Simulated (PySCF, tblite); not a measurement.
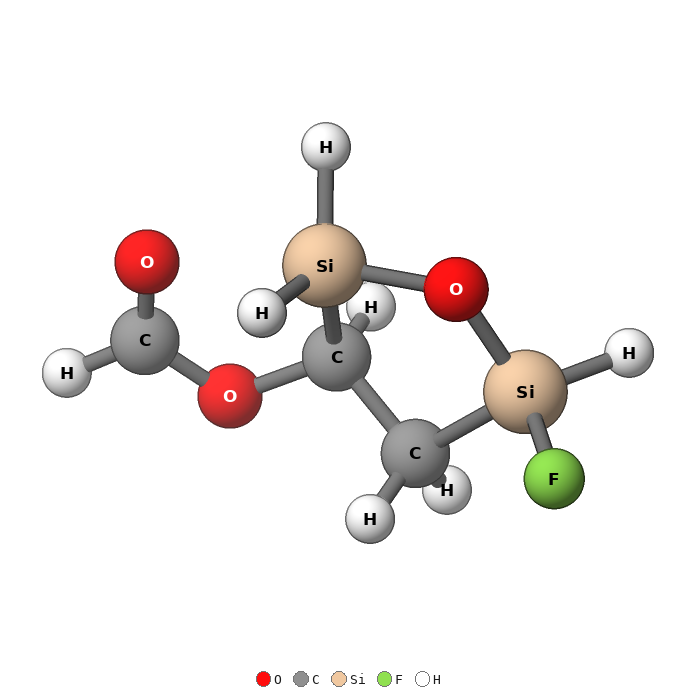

Ball-and-stick drawing of a structure.

Computed geometry: GFN2-xTB optimisation. A GFN2-xTB frequency run at this geometry shows a minimum.

Count the atoms of each element.

Answer. C3H7FO3Si2, 16 atoms: 3 carbon, 7 hydrogen, 1 fluorine, 3 oxygen and 2 silicon.

How many bonds of each kind are drawn?

Answer. 4 C–H, 3 C–O, 3 Si–H, 2 C–Si, 2 O–Si, 1 C–C, 1 F–Si.

Give the symmetry (Schoenflies symbol).

Answer. C1.

Does it have rings?

Answer. Independent rings (smallest set): 1 of 5 members.

Name functional groups in it.

Answer. Among them: ester, Si–H bond, Si–O bond.

More results for the same structure follow; atom numbers are the same in all pictures, views and colours differ.

Bond orders

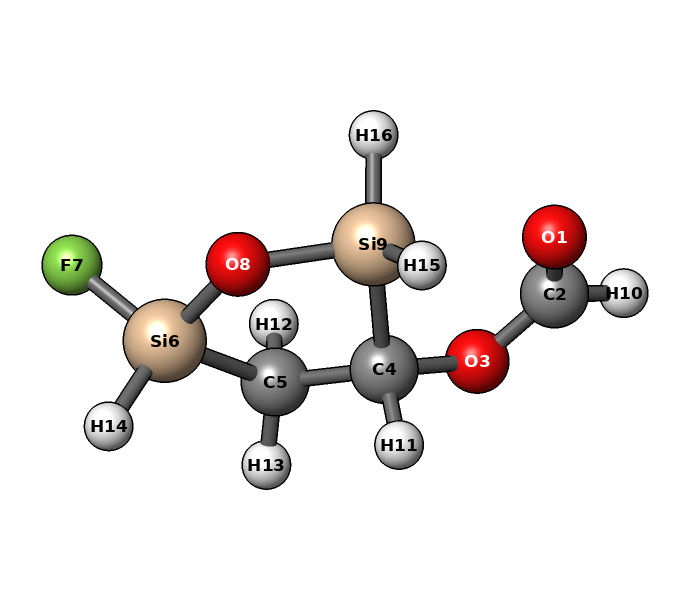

Every bond is drawn as one stick. A GFN2-xTB frequency run at this geometry shows a minimum. Computed with PBE0/pcSseg-1 (PySCF 2.14.0).

Which bond between heavy atoms has the highest Mayer bond order?

Answer. O1–C2, 1.76, at a length of 1.210 Å.

List the Mayer bond orders of O1–C2, C2–O3, O3–C4, C4–C5, C4–Si9, C5–Si6, Si6–F7, Si6–O8, O8–Si9 (bonds between heavy atoms, one of each equivalent set).

| bond | Mayer order | length (Å) |
| --- | --- | --- |
| O1–C2 | 1.76 | 1.210 |
| C2–O3 | 1.24 | 1.290 |
| O3–C4 | 0.76 | 1.446 |
| C4–C5 | 1.02 | 1.522 |
| C4–Si9 | 0.81 | 1.933 |
| C5–Si6 | 0.86 | 1.904 |
| Si6–F7 | 0.96 | 1.607 |
| Si6–O8 | 1.04 | 1.609 |
| O8–Si9 | 0.83 | 1.674 |

Ring current

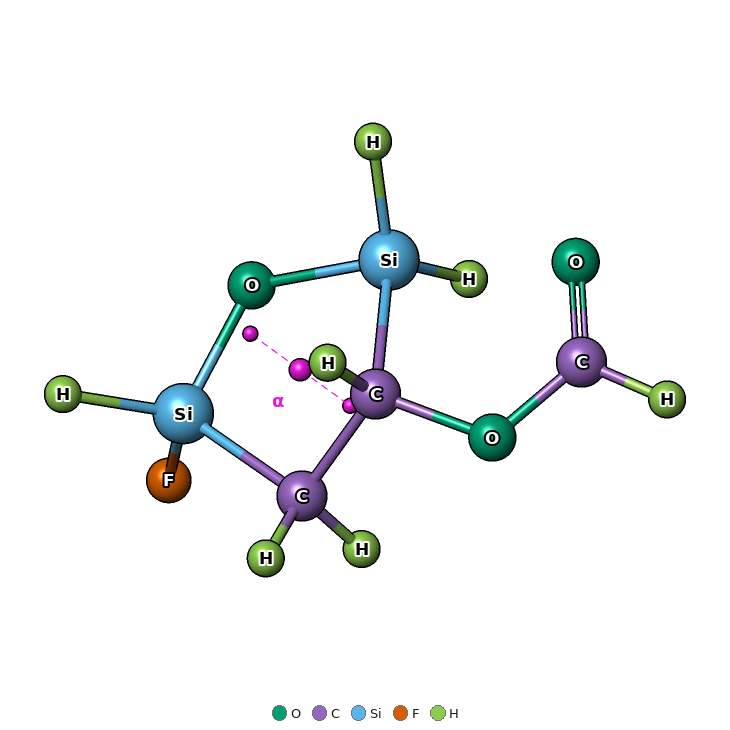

The small points mark where nucleus-independent chemical shifts (NICS) were computed: at the centre of each lettered ring and 1 Å above and below it. A GFN2-xTB frequency run at this geometry shows a minimum. Method: GIAO PBE0/pcSseg-1 NMR shielding, non-relativistic, gas phase (PySCF 2.14.0).

Give NICS(0), NICS(1) and the out-of-plane component NICS(1)zz for each ring (means of the two sides).

| ring | members | NICS(0) | NICS(1) | NICS(1)zz |
| --- | --- | --- | --- | --- |
| α | C2OSi2 | −4.7 | −2.9 | −0.2 |

Values in ppm.

What do the values say about the ring currents?

Answer. Ring α: weak, as in a non-aromatic ring. NICS is one index among several.

NMR shielding

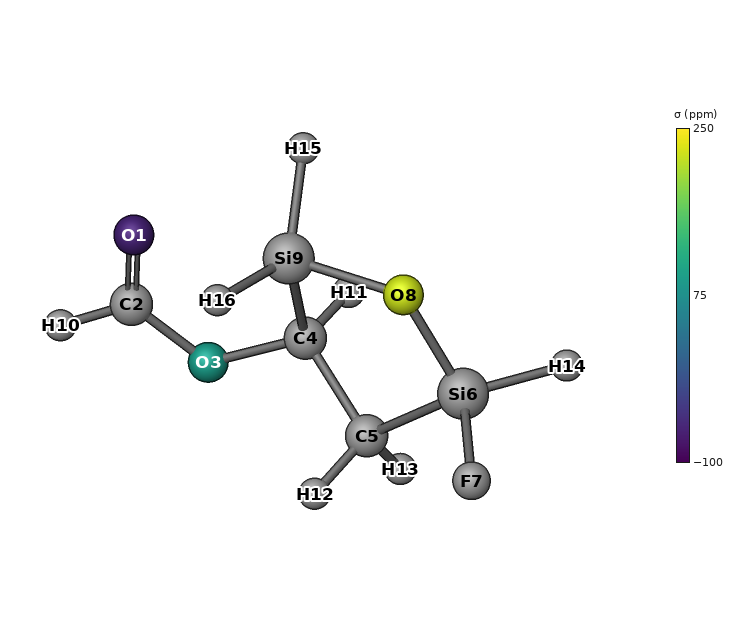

Atoms are coloured by their isotropic NMR shieldings (O only, the others grey). A GFN2-xTB frequency run at this geometry shows a minimum. Method: GIAO PBE0/pcSseg-1 NMR shielding, non-relativistic, gas phase (PySCF 2.14.0).

Give the isotropic NMR shieldings of the O atoms atom by atom.

```
atom  σ (ppm)
  O1    −63.9
  O3     94.0
  O8    221.6
```

The geometry is semi-empirical. Around Si such bond lengths and angles can be off by a tenth of an ångström or more and by several degrees, and values that hang on the shape move with them.

Wall times with 16 atoms in the input: PBE0/pcSseg-1 NMR shielding in PySCF, 41 s, on one thread of Arm Neoverse V1. The hosts were shared with other jobs, which can slow a run.
